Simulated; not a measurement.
# NaMoH4: a trial structure relaxed, part 3 of 3

Where does this trial cell of NaMoH4 go when cell and atoms are let free?

DFT PBE, scalar-relativistic, plane waves, PAW.

## 5. Full relaxation

The end of the coarse run is made exact in the group found at a tolerance of 0.06 Å and reduced to its primitive cell.

File input.yaml:

```yaml
crystal:
  lattice:
    - [3.0112590675, 0.0, 0.0]
    - [-1.5056295338, 2.6078268498, 0.0]
    - [0.0, 0.0, 6.3102537824]
  atoms:
    - { symbol: Na, position: [0.0, 0.0, 0.0] }
    - { symbol: H, position: [0.3333333333, 0.6666666667, 0.33495836] }
    - { symbol: H, position: [0.3333333333, 0.6666666667, 0.66504164] }
    - { symbol: H, position: [0.6666666667, 0.3333333333, 0.33495836] }
    - { symbol: H, position: [0.6666666667, 0.3333333333, 0.66504164] }
    - { symbol: Mo, position: [0.0, 0.0, 0.5] }
basis:
  ecutwfc: 420
kpoints:
  mp_grid: { grid: [15, 15, 6] }
hamiltonian:
  xc: pbe
scf:
  occupations: { method: gaussian, width: 0.1 }
output:
  forces: true
  stress: true
  eigenvalues: true
  write_density: true
  write_potential: true
  elf: true
  volumetric_format: npy
relax:
  adjacent_minimum: "off"
  f_tol: 0.01
  max_steps: 80
  cell: { stress_tol: 0.05 }
```

On the command line:

```sh
$ dft run input.yaml --threads 1 --pin off --max-ram 2048MiB --backend cpu --events-out ev --progress --plain --runs-dir out
```

The program printed:

```text
Warning: RAYON_NUM_THREADS=1 ignored (pool sized by the plan → 1); use --threads N
Engine: dft, aarch64-unknown-linux-gnu
Pseudopotentials: kind: paw
Pseudopotential: Na, paw, valence charge 9, recommended cutoff 420 eV (normal), Na.paw
Pseudopotential: H, paw, valence charge 1, recommended cutoff 420 eV (normal), H.paw
Pseudopotential: Mo, paw, valence charge 14, recommended cutoff 420 eV (normal), Mo.paw
Functional definition: PBE
  parameter kappa = 0.804
  parameter beta = 0.06672455060314922
  exchange = pbe_x(kappa = kappa, mu = beta*pi^2/3)
  correlation = pbe_c(beta = beta)
Crystal: 6 atoms, lattice volume = 49.553 Å³
Basis set: ecut = 420 eV, 933 PW (Γ), exchange–correlation on 48×48×90 points (8 copies of the dense FFT grid, shifted against one another)
Bands: 20, of which v1, the nominal top of the filled ones, is band 14 counted from 1 (13 counted from 0)
Symmetry: 24 space group operations
Space group: P6/mmm (ITA 191), of the structure as read, at distance tolerance 3.7e-5 Å
k-points: 108 of 1350
Non-local potential: Na, projectors of the file, l = 0: 3, l = 1: 2, l = 2: 1
Non-local potential: H, projectors of the file, l = 0: 2, l = 1: 1
Non-local potential: Mo, projectors of the file, l = 0: 3, l = 1: 2, l = 2: 2, l = 3: 1
PAW form: soft (Blöchl's): semilocal exchange-correlation on the pseudo side does not see the compensation charge
PAW one-centre angular grid: Na, 110 points (default); XC on 64 Gauss nodes
PAW one-centre angular grid: H, 110 points (default); XC on 64 Gauss nodes
PAW one-centre angular grid: Mo, 590 points (default); XC on 64 Gauss nodes
Initial density: superposition of atomic densities (neutral atoms: chi_scale 0, normalization atom), corrected by the library's trained network
Initial wavefunctions: pseudopotential atomic-orbital guess
Functional: x = pbe(κ = 0.804, μ = 0.2195149727645171), c = pbe(β = 0.06672455060314922)
SCF iter   1: F=—  HF=-6504.105596 eV  |F-HF|=—  |Δ(HF+E_count)|=         —  Δρ=1.71e-2  dr2=3.51e-1  ethr=1.77e-3  ⟨swp⟩=5.4  Hψ=10103  notcnv=0
preconditioner: auto → Kerker (q_TF=auto, 2.466 Å⁻¹)  [metal: Δε(μ)=0.003 eV  Ē_g=8.605 eV  σ=0.100 eV  W_gap=0.02  n_scr=10 (ndim 8)  ℏωp=17.5 eV  f_vac=0.000  D(μ)=1.87/eV (n_scr^D=22)]
SCF iter   2: F=—  HF=-6504.080462 eV  |F-HF|=—  |Δ(HF+E_count)|=   2.51e-2  Δρ=9.57e-3  dr2=1.50e-1  ethr=1.30e-3  ⟨swp⟩=1.0  Hψ=3024  notcnv=0  defer=1
SCF iter   3: F=—  HF=-6504.059384 eV  |F-HF|=—  |Δ(HF+E_count)|=   2.11e-2  Δρ=1.99e-3  dr2=9.76e-3  ethr=5.56e-4  ⟨swp⟩=2.0  Hψ=2340  notcnv=0  defer=2
SCF iter   4: F=—  HF=-6504.057160 eV  |F-HF|=—  |Δ(HF+E_count)|=   2.22e-3  Δρ=1.01e-3  dr2=3.44e-4  ethr=3.62e-5  ⟨swp⟩=1.8  Hψ=2431  notcnv=0  defer=5
SCF iter   5: F=—  HF=-6504.057068 eV  |F-HF|=—  |Δ(HF+E_count)|=   9.20e-5  Δρ=2.74e-4  dr2=3.95e-5  ethr=1.27e-6  ⟨swp⟩=2.0  Hψ=3308  notcnv=0  defer=12
SCF iter   6: F=—  HF=-6504.057042 eV  |F-HF|=—  |Δ(HF+E_count)|=   2.59e-5  Δρ=7.59e-5  dr2=3.17e-6  ethr=1.46e-7  ⟨swp⟩=2.0  Hψ=2892  notcnv=0  defer=134
SCF iter   7: F=—  HF=-6504.057043 eV  |F-HF|=—  |Δ(HF+E_count)|=   8.62e-7  Δρ=1.77e-5  dr2=3.94e-7  ethr=1.17e-8  ⟨swp⟩=1.8  Hψ=2639  notcnv=0  defer=134
SCF iter   8: F=-6504.057043 eV  HF=-6504.057043 eV  |F-HF|=6.18e-10  |Δ(HF+E_count)|=   1.53e-8  Δρ=3.79e-6  dr2=7.47e-9  ethr=3.70e-10  ⟨swp⟩=12.0  Hψ=12569  notcnv=0
SCF 1 converged in 8 iterations: F = -6504.057043 eV  dr2 = 7.47e-9
relax step   1: F+E_penalty+E_count = -6504.05704283 eV  Δ(F+E_penalty+E_count) = +0.000e0 eV  max|allowed force component| = 7.573e-2 eV/Å  Δτ_max = 0.0000 Å  P = +0.256 GPa  Ω = 49.553 Å³  (8 SCF iters, dr2 threshold 1.00e-7 eV, accepted)
Crystal: 6 atoms, lattice volume = 50.637 Å³
Basis set: ecut = 420 eV, 993 PW (Γ), exchange–correlation on 48×48×90 points (8 copies of the dense FFT grid, shifted against one another)
Initial density: handed on by an earlier stage of this run
Initial wavefunctions: those handed on with the density
iter 1 solved again at ethr=1.51e-4 eV; its pass at ethr=3.10e-3 eV (dr2=4.09e-2 eV) is discarded
SCF iter   1: F=—  HF=-6504.052837 eV  |F-HF|=—  |Δ(HF+E_count)|=         —  Δρ=5.64e-3  dr2=4.12e-2  ethr=1.51e-4  ⟨swp⟩=1.0  Hψ=11517  notcnv=0
preconditioner: auto → Kerker (q_TF=auto, 2.457 Å⁻¹)  [metal: Δε(μ)=0.008 eV  Ē_g=8.659 eV  σ=0.100 eV  W_gap=0.05  n_scr=10 (ndim 8)  ℏωp=17.3 eV  f_vac=0.000  D(μ)=2.54/eV (n_scr^D=24)]
SCF iter   2: F=—  HF=-6504.049641 eV  |F-HF|=—  |Δ(HF+E_count)|=   3.20e-3  Δρ=3.28e-3  dr2=1.51e-2  ethr=1.51e-4  ⟨swp⟩=1.0  Hψ=2160  notcnv=0
SCF iter   3: F=—  HF=-6504.047711 eV  |F-HF|=—  |Δ(HF+E_count)|=   1.93e-3  Δρ=3.27e-4  dr2=1.71e-4  ethr=5.60e-5  ⟨swp⟩=1.0  Hψ=2161  notcnv=0
SCF iter   4: F=—  HF=-6504.047655 eV  |F-HF|=—  |Δ(HF+E_count)|=   5.66e-5  Δρ=1.29e-4  dr2=8.41e-6  ethr=6.35e-7  ⟨swp⟩=2.9  Hψ=3473  notcnv=0
SCF iter   5: F=—  HF=-6504.047654 eV  |F-HF|=—  |Δ(HF+E_count)|=   7.71e-7  Δρ=4.16e-5  dr2=9.70e-7  ethr=3.11e-8  ⟨swp⟩=2.0  Hψ=3151  notcnv=0
SCF iter   6: F=-6504.047654 eV  HF=-6504.047654 eV  |F-HF|=1.53e-8  |Δ(HF+E_count)|=   4.94e-9  Δρ=1.13e-5  dr2=1.03e-7  ethr=2.22e-9  ⟨swp⟩=9.2  Hψ=14163  notcnv=0
SCF 2 converged in 6 iterations: F = -6504.047654 eV  dr2 = 1.03e-7
  Residual-converged pass: ⟨swp⟩=1.0  Hψ=2592  notcnv=0  max |occ|·‖R‖ = 7.0e-9 eV (tolerance 1.0e-8 eV)  dr2=1.03e-7  dr2_onsite=3.35e-9  max |Δocc| = 2.5e-10
relax step   2: F+E_penalty+E_count = -6504.04765383 eV  Δ(F+E_penalty+E_count) = +9.389e-3 eV  max|allowed force component| = 1.388e-1 eV/Å  Δτ_max = 0.0556 Å  P = -0.086 GPa  Ω = 50.637 Å³  energy of the carried Pulay correction = -1.142e-3 eV  (6 SCF iters, dr2 threshold 6.00e-7 eV, rejected (line search))
Crystal: 6 atoms, lattice volume = 50.032 Å³
Basis set: ecut = 420 eV, 945 PW (Γ), exchange–correlation on 48×48×90 points (8 copies of the dense FFT grid, shifted against one another)
iter 1 solved again at ethr=5.93e-5 eV; its pass at ethr=3.10e-3 eV (dr2=1.60e-2 eV) is discarded
SCF iter   1: F=—  HF=-6504.062211 eV  |F-HF|=—  |Δ(HF+E_count)|=         —  Δρ=3.50e-3  dr2=1.57e-2  ethr=5.93e-5  ⟨swp⟩=1.0  Hψ=11264  notcnv=0
preconditioner: auto → Kerker (q_TF=auto, 2.462 Å⁻¹)  [metal: Δε(μ)=0.011 eV  Ē_g=8.643 eV  σ=0.100 eV  W_gap=0.06  n_scr=10 (ndim 8)  ℏωp=17.4 eV  f_vac=0.000  D(μ)=1.99/eV (n_scr^D=22)]
SCF iter   2: F=—  HF=-6504.061036 eV  |F-HF|=—  |Δ(HF+E_count)|=   1.18e-3  Δρ=2.04e-3  dr2=6.18e-3  ethr=5.83e-5  ⟨swp⟩=1.0  Hψ=2160  notcnv=0
SCF iter   3: F=—  HF=-6504.060220 eV  |F-HF|=—  |Δ(HF+E_count)|=   8.16e-4  Δρ=2.49e-4  dr2=1.27e-4  ethr=2.29e-5  ⟨swp⟩=1.0  Hψ=2161  notcnv=0
SCF iter   4: F=—  HF=-6504.060193 eV  |F-HF|=—  |Δ(HF+E_count)|=   2.76e-5  Δρ=9.31e-5  dr2=7.17e-6  ethr=4.69e-7  ⟨swp⟩=2.2  Hψ=2681  notcnv=0
SCF iter   5: F=—  HF=-6504.060167 eV  |F-HF|=—  |Δ(HF+E_count)|=   2.51e-5  Δρ=4.10e-5  dr2=7.18e-7  ethr=2.66e-8  ⟨swp⟩=2.0  Hψ=3332  notcnv=0
SCF iter   6: F=—  HF=-6504.060167 eV  |F-HF|=—  |Δ(HF+E_count)|=   6.28e-7  Δρ=1.08e-5  dr2=7.10e-8  ethr=2.66e-9  ⟨swp⟩=2.0  Hψ=3227  notcnv=0
SCF iter   7: F=—  HF=-6504.060167 eV  |F-HF|=—  |Δ(HF+E_count)|=   1.27e-8  Δρ=3.15e-6  dr2=5.26e-9  ethr=2.63e-10  ⟨swp⟩=2.2  Hψ=2724  notcnv=0
SCF iter   8: F=—  HF=-6504.060167 eV  |F-HF|=—  |Δ(HF+E_count)|=   1.54e-9  Δρ=8.40e-7  dr2=8.14e-10  ethr=1.95e-11  ⟨swp⟩=1.7  Hψ=2538  notcnv=0
SCF iter   9: F=-6504.060167 eV  HF=-6504.060167 eV  |F-HF|=5.46e-12  |Δ(HF+E_count)|=  4.55e-11  Δρ=1.96e-7  dr2=3.55e-11  ethr=1.00e-12  ⟨swp⟩=4.7  Hψ=9248  notcnv=0
SCF 3 converged in 9 iterations: F = -6504.060167 eV  dr2 = 3.55e-11
relax step   3: F+E_penalty+E_count = -6504.06016681 eV  Δ(F+E_penalty+E_count) = -3.124e-3 eV  max|allowed force component| = 1.723e-3 eV/Å  Δτ_max = 0.0211 Å  P = -0.009 GPa  Ω = 50.032 Å³  energy of the carried Pulay correction = -5.075e-4 eV  (9 SCF iters, accepted)
[... 12 lines left out ...]
relax step   4: F+E_penalty+E_count = -6504.06022446 eV  Δ(F+E_penalty+E_count) = -5.765e-5 eV  max|allowed force component| = 6.158e-4 eV/Å  Δτ_max = 0.0004 Å  P = +0.005 GPa  Ω = 50.058 Å³  energy of the carried Pulay correction = -5.348e-4 eV  (6 SCF iters, dr2 threshold 6.82e-8 eV, accepted)
[... 11 lines left out ...]
relax step   5: F+E_penalty+E_count = -6504.06018887 eV  Δ(F+E_penalty+E_count) = +3.560e-5 eV  max|allowed force component| = 1.338e-3 eV/Å  Δτ_max = 0.0036 Å  P = -0.026 GPa  Ω = 50.218 Å³  energy of the carried Pulay correction = -7.033e-4 eV  (6 SCF iters, dr2 threshold 3.79e-8 eV, accepted)
Initial wavefunctions: pseudopotential atomic-orbital guess (no wavefunctions were taken with the density)
iter 1 solved again at ethr=3.24e-8 eV; its pass at ethr=3.10e-3 eV (dr2=8.74e-6 eV) is discarded
SCF iter   1: F=—  HF=-6504.060611 eV  |F-HF|=—  |Δ(HF+E_count)|=         —  Δρ=2.61e-4  dr2=8.10e-7  ethr=3.24e-8  ⟨swp⟩=3.6  Hψ=15867  notcnv=0
preconditioner: auto → Kerker (q_TF=auto, 2.460 Å⁻¹)  [metal: Δε(μ)=0.016 eV  Ē_g=8.647 eV  σ=0.100 eV  W_gap=0.09  n_scr=10 (ndim 8)  ℏωp=17.4 eV  f_vac=0.000  D(μ)=2.00/eV (n_scr^D=22)]
SCF iter   2: F=—  HF=-6504.060820 eV  |F-HF|=—  |Δ(HF+E_count)|=   2.09e-4  Δρ=1.33e-4  dr2=2.25e-7  ethr=3.00e-9  ⟨swp⟩=2.0  Hψ=3421  notcnv=0
SCF iter   3: F=—  HF=-6504.060898 eV  |F-HF|=—  |Δ(HF+E_count)|=   7.83e-5  Δρ=6.42e-6  dr2=2.04e-8  ethr=8.33e-10  ⟨swp⟩=2.0  Hψ=3060  notcnv=0
SCF iter   4: F=—  HF=-6504.060899 eV  |F-HF|=—  |Δ(HF+E_count)|=   9.98e-8  Δρ=2.52e-6  dr2=1.12e-8  ethr=7.54e-11  ⟨swp⟩=1.1  Hψ=2172  notcnv=0
SCF iter   5: F=—  HF=-6504.060899 eV  |F-HF|=—  |Δ(HF+E_count)|=  1.60e-10  Δρ=1.22e-6  dr2=3.49e-9  ethr=4.13e-11  ⟨swp⟩=1.0  Hψ=2160  notcnv=0
SCF iter   6: F=—  HF=-6504.060899 eV  |F-HF|=—  |Δ(HF+E_count)|=  2.91e-10  Δρ=4.43e-7  dr2=4.81e-10  ethr=1.29e-11  ⟨swp⟩=1.0  Hψ=2160  notcnv=0
SCF iter   7: F=—  HF=-6504.060899 eV  |F-HF|=—  |Δ(HF+E_count)|=  6.37e-11  Δρ=2.18e-7  dr2=1.23e-10  ethr=1.78e-12  ⟨swp⟩=1.0  Hψ=2160  notcnv=0
SCF iter   8: F=-6504.060899 eV  HF=-6504.060899 eV  |F-HF|=8.19e-12  |Δ(HF+E_count)|=  1.55e-11  Δρ=6.67e-8  dr2=9.53e-12  ethr=1.00e-12  ⟨swp⟩=5.0  Hψ=7382  notcnv=0
SCF 6 converged in 8 iterations: F = -6504.060899 eV  dr2 = 9.53e-12
relax step   6: F+E_penalty+E_count = -6504.06089858 eV  Δ(F+E_penalty+E_count) = -7.097e-4 eV  max|allowed force component| = 1.366e-3 eV/Å  Δτ_max = 0.0000 Å  P = -0.018 GPa  Ω = 50.218 Å³  stress off target by 3.29e-2 GPa  SCF on the basis re-selected at this cell (its energy is not comparable with the rows above)  (8 SCF iters)
basis re-selected at this cell: Δ(F+E_penalty+E_count) = -7.097e-4 eV, ΔP = +0.007 GPa vs the last step (what re-selecting the basis moved, of the pressure what is left beyond the Pulay correction that the steps carried, after the strain that the cell walked since its last selection, with what the two solves' SCF thresholds leave and, on support functions, any second-order correction that the steps lacked; it is no measure of the basis error at this ecutwfc). This SCF's stress stands 3.29e-2 GPa from its target on what of the cell is left free (relax.cell.stress_tol is 5.00e-2 GPa) and its largest allowed force component is 1.37e-3 eV/Å (relax.f_tol is 1.00e-2 eV/Å): within both
SCF converged after 8 iterations
Free energy (F): -6504.060899 eV
Harris-Foulkes:  -6504.060899 eV  (|F-HF|=8.19e-12)
Internal energy: -6504.050882 eV  (E = F + TS)
E sigma→0 (E₀):  -6504.055890 eV
Entropy (-TS):   -0.010017 eV (-1.669 meV/atom)
Fermi energy:    9.795357 eV
--- Per-component energies (eV) ---
  E_band       = -383.287270
  E_kinetic    = 617.155779
  E_local      = -2634.013099  (includes V_loc(G=0)·N_el)
  E_nonlocal   = 264.158224
  E_hartree    = 941.045890
  E_xc         = -258.976459
  E_vxc        = -326.568764  (∫ρ·V_xc dr)
  E_paw        = -3466.387033  (= ΣΔE_a)
  E_vpaw       = -186.106947  (= ΣTr[D̂ρ^β])
  E_aug_tail   = -0.004162  (compensation charges beyond the density's cutoff)
  E_ewald      = -1967.030022
  E_smearing   = -0.010017  (= −TS)
  E_closure    = 0.000000  (closes the sum)
  Σ components = -6504.060899   (vs F -6504.060899, Δ=0.00e0)
--- Forces (eV/Å), atoms counted from 1 ---
  atom   1  Na     0.00000000    -0.00000000     0.00000000
  atom   2  H      0.00000000    -0.00000000     0.00136556
  atom   3  H      0.00000000    -0.00000000    -0.00136556
  atom   4  H     -0.00000000     0.00000000     0.00136556
  atom   5  H     -0.00000000     0.00000000    -0.00136556
  atom   6  Mo     0.00000000     0.00000000     0.00000000
  max |Σ_I F_I| component: 1.73e-18 eV/Å
--- Stress (GPa, compression-positive) ---
       -0.032915       0.000000       0.000000
        0.000000      -0.032915       0.000000
        0.000000       0.000000       0.011088
  P = ⅓ Tr σ = -0.0182 GPa (-0.182 kbar)
--- Band table (eV; the first three rows and the last of 108) ---
  k-point 0: bands = ["-51.6630", "-43.6259", "-25.6141", "-25.6141", "-25.5622", "-15.4930", "-15.4930", "-15.4810", "-1.6872", "2.0620", "5.6990", "7.8042", "7.8042", "9.9500", "10.3156", "10.3156", "11.3981", "14.4748", "15.0771", "20.8425"]
  k-point 1: bands = ["-51.6630", "-43.6259", "-25.6141", "-25.6141", "-25.5621", "-15.4930", "-15.4930", "-15.4815", "-1.6652", "1.9598", "5.9040", "7.8044", "7.8044", "9.7614", "10.3161", "10.3161", "11.4018", "14.4649", "15.1438", "20.8620"]
  k-point 2: bands = ["-51.6630", "-43.6259", "-25.6141", "-25.6141", "-25.5620", "-15.4930", "-15.4930", "-15.4825", "-1.6195", "1.7704", "6.3479", "7.8046", "7.8046", "9.3397", "10.3169", "10.3169", "11.4078", "14.4452", "15.2777", "20.8387"]
  k-point 107: bands = ["-51.5769", "-43.6018", "-26.0512", "-26.0512", "-25.4289", "-15.6367", "-15.6367", "-15.4412", "3.0594", "3.0594", "3.7826", "3.7826", "9.2435", "12.0470", "12.0470", "12.9327", "12.9327", "13.6077", "13.6165", "16.2821"]
--- Relaxed structure (5 steps of the walk, 4 accepted, 1 SCFs on fresh bases) ---
  F+E_penalty+E_count = -6504.06089858 eV   max|allowed force component| = 1.366e-3 eV/Å   (the final SCF, on the basis selected at the relaxed cell)
  cell:  # Å, volume = 50.2177 Å³
    - [3.019352795592136, 2.8945135678641907e-11, 1.973667787811974e-34]
    - [-1.5096763978211352, 2.614836223955881, 2.65955851747229e-34]
    - [4.135925984409324e-34, 9.099037165700513e-34, 6.360601602359146]
  atoms:
    - { symbol: Na, position: [7.100986373820517e-36, 5.461964194988385e-35, -1.8327033384036458e-19] }
    - { symbol: H, position: [0.33333333333333337, 0.6666666666666665, 0.33892491618935344] }
    - { symbol: H, position: [0.33333333333333337, 0.6666666666666665, 0.6610750838106464] }
    - { symbol: H, position: [0.6666666666666666, 0.33333333333333326, 0.33892491618935344] }
    - { symbol: H, position: [0.6666666666666666, 0.33333333333333326, 0.6610750838106464] }
    - { symbol: Mo, position: [1.2450754032410797e-34, 4.6926734631688096e-35, 0.5] }
```

Wall time 42 s (1 thread of Arm Neoverse V1, shared host); peak memory 0.4 GiB.

Relaxation path:

```
step  energy from step 1 (eV/cell)  largest force component (eV/Å)  pressure (GPa)  volume (Å³)
   1                        0.0000                          0.0757            0.26        49.55
   2                        0.0094                          0.1388           -0.09        50.64
   3                       -0.0031                          0.0017           -0.01        50.03
   4                       -0.0032                          0.0006            0.01        50.06
   5                       -0.0031                          0.0013           -0.03        50.22
   6                       -0.0039                          0.0014           -0.02        50.22
```

Step 1 is the start. Step 6 repeats the geometry before it on a plane-wave basis chosen anew for that cell, so its energy need not be comparable with the rows above. Step 2 was tried and not accepted.

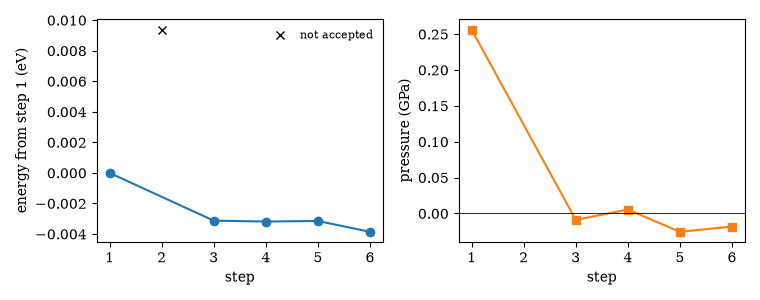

Energy and pressure along the relaxation.

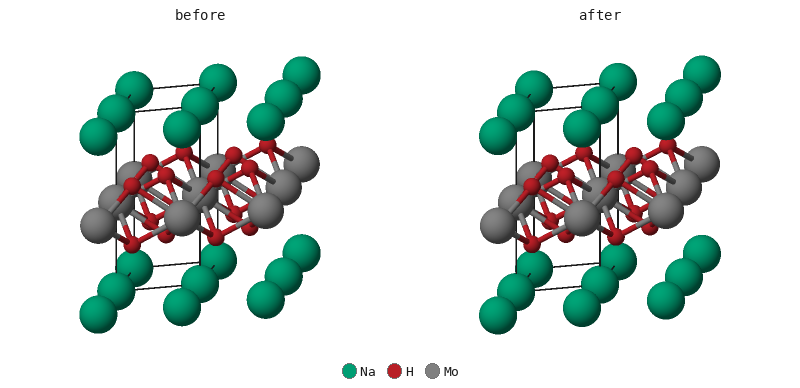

Before and after, at one scale. The change is too small to see at this scale.

|  | before | after | change |
| --- | --- | --- | --- |
| a (Å) | 3.011 | 3.019 | +0.3 % |
| b (Å) | 3.011 | 3.019 | +0.3 % |
| c (Å) | 6.310 | 6.361 | +0.8 % |
| volume (Å³/atom) | 8.26 | 8.37 | +1.3 % |
| shortest distance (Å) | 1.739 | 1.743 | +0.3 % |
| space group (0.01 Å) | P6/mmm | P6/mmm | same |

The run keeps the 24 symmetry operations of the start, so it could not have lowered the symmetry.

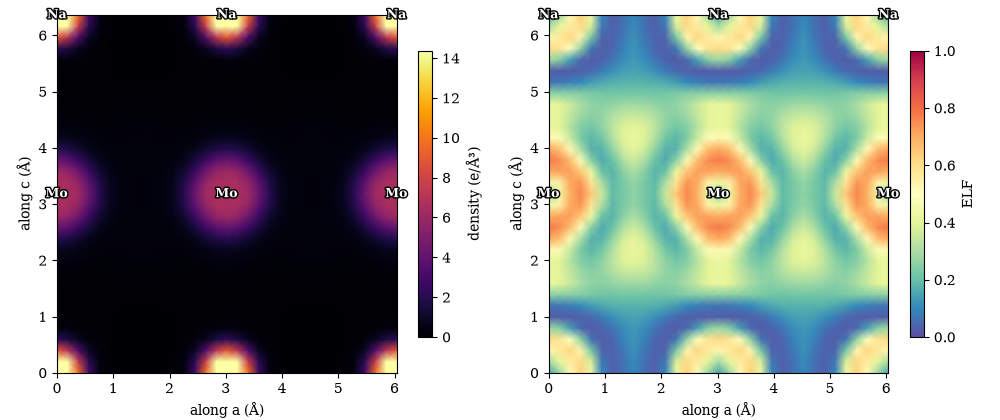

Density (left) and ELF (right) in a lattice plane of the grid's cell (edges 3.02 and 6.36 Å, at 0.000 of the third edge), which holds Na and Mo. Only atoms in the plane are labelled; the density scale stops at 14.37 e/Å³. Both are smooth fields of the valence electrons: close to the nuclei they are not physical.

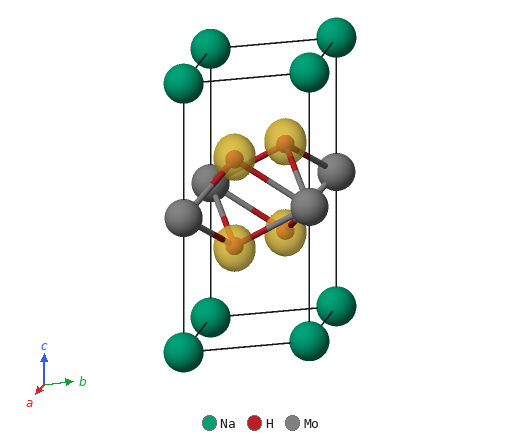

Surface of ELF = 0.85, drawn in one cell.

Maxima of ELF outside the ion cores: 0.99 at H.

## 6. Variant: scf.algorithm direct_min

File input.yaml:

```yaml
crystal:
  lattice:
    - [3.0193527956, 0.0, 0.0]
    - [-1.5096763978, 2.614836224, 0.0]
    - [0.0, 0.0, 6.3606016024]
  atoms:
    - { symbol: Na, position: [0.0, 0.0, 0.0] }
    - { symbol: H, position: [0.3333333333, 0.6666666667, 0.3389249162] }
    - { symbol: H, position: [0.3333333333, 0.6666666667, 0.6610750838] }
    - { symbol: H, position: [0.6666666667, 0.3333333333, 0.3389249162] }
    - { symbol: H, position: [0.6666666667, 0.3333333333, 0.6610750838] }
    - { symbol: Mo, position: [0.0, 0.0, 0.5] }
basis:
  ecutwfc: 420
kpoints:
  mp_grid: { grid: [15, 15, 6] }
hamiltonian:
  xc: pbe
scf:
  occupations: { method: gaussian, width: 0.1 }
  algorithm: direct_min
output:
  forces: true
  eigenvalues: true
  stress: true
```

On the command line:

```sh
$ dft run input.yaml --threads 1 --pin off --max-ram 2048MiB --backend cpu --events-out ev --progress --plain --runs-dir out
```

The program printed (excerpt; [...] marks lines left out):

```text
Warning: RAYON_NUM_THREADS=1 ignored (pool sized by the plan → 1); use --threads N
[...]
Pseudopotentials: kind: paw
Pseudopotential: Na, paw, valence charge 9, recommended cutoff 420 eV (normal), Na.paw
Pseudopotential: H, paw, valence charge 1, recommended cutoff 420 eV (normal), H.paw
Pseudopotential: Mo, paw, valence charge 14, recommended cutoff 420 eV (normal), Mo.paw
Functional definition: PBE
[...]
Crystal: 6 atoms, lattice volume = 50.218 Å³
[...]
--- Stress (GPa, compression-positive) ---
       -0.033136       0.000000       0.000000
       -0.000000      -0.033136       0.000000
        0.000000       0.000000       0.010640
  P = ⅓ Tr σ = -0.0185 GPa (-0.185 kbar)
--- Band table (eV; the first three rows and the last of 108) ---
  k-point 0: bands = ["-51.6630", "-43.6254", "-25.6141", "-25.6141", "-25.5622", "-15.4925", "-15.4925", "-15.4805", "-1.6873", "2.0619", "5.6990", "7.8042", "7.8042", "9.9500", "10.3156", "10.3156", "11.3980", "14.4747", "15.0771", "20.8425"]
[...]
```

Wall time 19 s (1 thread of Arm Neoverse V1, shared host); peak memory 0.49 GiB.

```csv
run,ending,energy change,pressure (GPa),gap (eV),force (eV/Å),cycles,time
step 5,converged,0,0.0,0.00,0.00,-,42 s
variant,converged,0.0 meV/atom,0.0,0.00,0.00,5,19 s
```

With the changed solver the energy agrees within 0.5 meV/atom.

## 7. Results

The summary covers parts 1 to 3. Changes of volume or cell count from the first structure of part 1.

| quantity | value |
| --- | --- |
| symmetry at the end (tolerance 0.05 Å) | space group P6/mmm (No. 191) |
| conventional cell | a = 3.019 Å, b = 3.019 Å, c = 6.361 Å, α = 90.00°, β = 90.00°, γ = 120.00° |
| volume | 8.37 Å³/atom |
| energy over the elements (uncorrected; H, N, O, F and Cl as molecules) | +0.31 eV/atom |
| gap on the mesh | none (metal) |

The symmetry goes from space group P-3m1 (No. 164) to space group P6/mmm (No. 191), and the volume per atom shrinks by 51.0 % from the first guess. The formation energy is positive, so the separate elements lie lower. No finished test with a distortion of lower symmetry is shown, so the end may be a saddle point.
